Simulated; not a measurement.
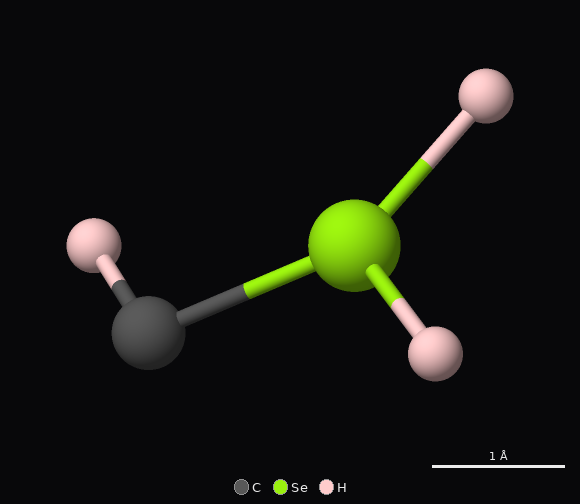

The picture comes from a calculation with the program.

Ball-and-stick drawing of a structure. Every bond is drawn as one stick, whatever its order.

State: charge +1, singlet.

Identify the structure.

Formula CH₃Se⁺. This geometry has Cs symmetry. All atoms lie on one plane. Coordination: 1 C bent; 1 Se trigonal planar.

Time and hardware: the run behind this (5 atoms in its input) took 3.5 s on 2 threads of Intel Xeon Platinum 8488C. The host was shared, and the program was a development build.
